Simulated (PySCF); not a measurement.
**Run report: C5H11FSi, NMR shielding calculation**

System: C5H11FSi, SMILES C[C@@H]1CC[SiH2][C@@H]1F.
Method: GIAO KT3/pcSseg-1 NMR shielding, non-relativistic, gas phase (PySCF 2.14.0).

The geometry comes from this level: GFN2-xTB. Figures and captions count atoms from 1; the log counts them from 0 in places.

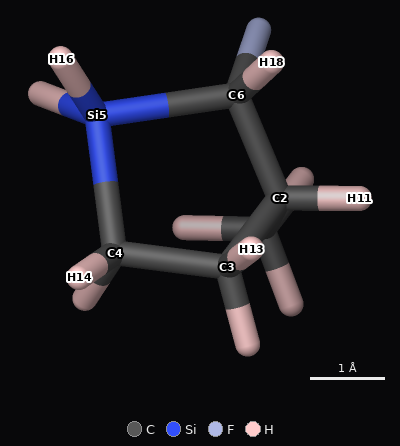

**Figure 1.** The structure as given in the input (stick view, seen at a tilt; atoms are numbered from 1 in the order of the input). Bond lengths as drawn: C–C 1.53 to 1.54 Å, C–F 1.39 Å, C–H 1.09 to 1.10 Å, C–Si 1.91 to 1.92 Å and H–Si 1.46 Å.

### Input file
```
{"job": {"xc": "KT3", "basis": "pcSseg-1", "scf": {"level_shift": 0.2}, "kind": "nmr", "pop": false}, "charge": 0, "multiplicity": 1}
C      1.669813    -0.100092    -0.731195
C      0.830797    -0.379445     0.511705
C     -0.351098    -1.304711     0.206165
C     -1.386639    -0.560382    -0.648733
Si    -1.333721     1.244906    -0.038281
C      0.213589     0.914480     1.057300
F      1.132686     1.952978     1.060420
H      2.065696    -1.029423    -1.135649
H      1.074454     0.391848    -1.496846
H      2.503774     0.551511    -0.481555
H      1.477643    -0.841452     1.266620
H     -0.005601    -2.211858    -0.292687
H     -0.813581    -1.600950     1.150819
H     -2.364631    -1.027707    -0.548094
H     -1.120374    -0.631487    -1.703046
H     -2.487396     1.627346     0.778206
H     -1.055483     2.233047    -1.077978
H     -0.058687     0.777709     2.111173
```

The first line tells a small driver script what to run in PySCF; the rest is the geometry in Å.

Launch command:
```bash
OMP_NUM_THREADS=1 python <driver script> task.json out
```

### The program's output
```
final grid: 138664 points
cycle   1  E = -593.0571019828  dE =  4.511e-01  |g| = 6.458e-01  |ddm| = 3.632e+00
cycle   2  E = -593.0364581458  dE =  2.064e-02  |g| = 8.147e-01  |ddm| = 1.075e+00
cycle   3  E = -593.1325548650  dE = -9.610e-02  |g| = 1.466e-01  |ddm| = 3.945e-01
cycle   4  E = -593.1376791094  dE = -5.124e-03  |g| = 3.209e-02  |ddm| = 1.450e-01
cycle   5  E = -593.1378876152  dE = -2.085e-04  |g| = 5.907e-03  |ddm| = 4.632e-02
cycle   6  E = -593.1378941793  dE = -6.564e-06  |g| = 3.227e-03  |ddm| = 8.841e-03
cycle   7  E = -593.1378960768  dE = -1.898e-06  |g| = 9.127e-04  |ddm| = 2.248e-03
cycle   8  E = -593.1378962321  dE = -1.553e-07  |g| = 1.800e-04  |ddm| = 9.804e-04
cycle   9  E = -593.1378962412  dE = -9.115e-09  |g| = 3.956e-05  |ddm| = 2.773e-04
cycle  10  E = -593.1378962417  dE = -5.484e-10  |g| = 1.163e-05  |ddm| = 8.417e-05
level shift removed, Fock matrix diagonalised once more
converged SCF energy = -593.1378962417

GIAO shielding tensors (ppm)
atom      isotropic    diamagn.    paramagn.     s11        s22        s33       span
  0 C      168.657     248.219     -79.562    156.758    166.348    182.864     26.105
  1 C      140.797     249.876    -109.079    125.387    147.457    149.546     24.160
  2 C      151.670     249.560     -97.890    129.476    157.054    168.479     39.003
  3 C      177.398     251.553     -74.155    159.404    177.342    195.450     36.047
  4 Si     406.952     882.132    -475.180    379.663    395.024    446.170     66.507
  5 C       89.473     247.444    -157.970     41.085     76.904    150.431    109.345
  6 F      416.969     474.106     -57.137    377.435    408.127    465.345     87.910
  7 H       31.043      30.506       0.537     26.935     28.272     37.922     10.987
  8 H       30.892      31.898      -1.006     26.652     31.056     34.969      8.317
  9 H       30.140      30.212      -0.072     25.100     28.875     36.445     11.345
 10 H       29.183      32.301      -3.118     25.531     26.801     35.217      9.687
 11 H       29.865      31.569      -1.704     25.310     27.912     36.372     11.062
 12 H       30.222      32.183      -1.961     25.485     28.462     36.720     11.235
 13 H       30.843      29.745       1.097     26.034     28.030     38.464     12.429
 14 H       30.499      31.347      -0.848     26.380     28.108     37.009     10.629
 15 H       27.860      29.085      -1.224     24.653     25.305     33.623      8.970
 16 H       27.540      29.260      -1.720     24.499     25.454     32.667      8.168
 17 H       26.211      31.038      -4.828     23.400     27.207     28.025      4.624
```

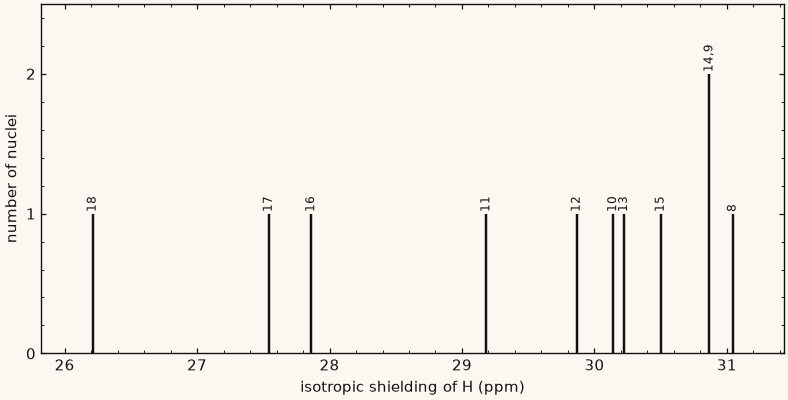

**Figure 2.** Isotropic shieldings of the hydrogen nuclei in this fixed geometry, labelled by atom number; shielding grows to the right, so chemical shift grows to the left. The least shielded is H18 (26.2 ppm), the most shielded H8 (31.0 ppm).

### Key numbers

```json
{"quantity": "outcome", "value": "converged"}
{"quantity": "total energy", "value": "−593.137896 hartree"}
{"quantity": "HOMO", "value": "−6.48 eV"}
{"quantity": "LUMO", "value": "−0.20 eV"}
{"quantity": "dipole moment", "value": "1.87 D"}
{"quantity": "isotropic shielding, C", "value": "89.5 to 177.4 ppm"}
{"quantity": "isotropic shielding, Si", "value": "407.0 ppm"}
{"quantity": "isotropic shielding, F", "value": "417.0 ppm"}
{"quantity": "isotropic shielding, H", "value": "26.2 to 31.0 ppm"}
{"quantity": "hardware", "value": "1 CPU thread, shared host"}
{"quantity": "wall time", "value": "47 s"}
{"quantity": "peak memory", "value": "0.83 GiB"}
```

Hardware: one thread of Intel Xeon at 2.8 GHz. The machine was shared with other jobs.
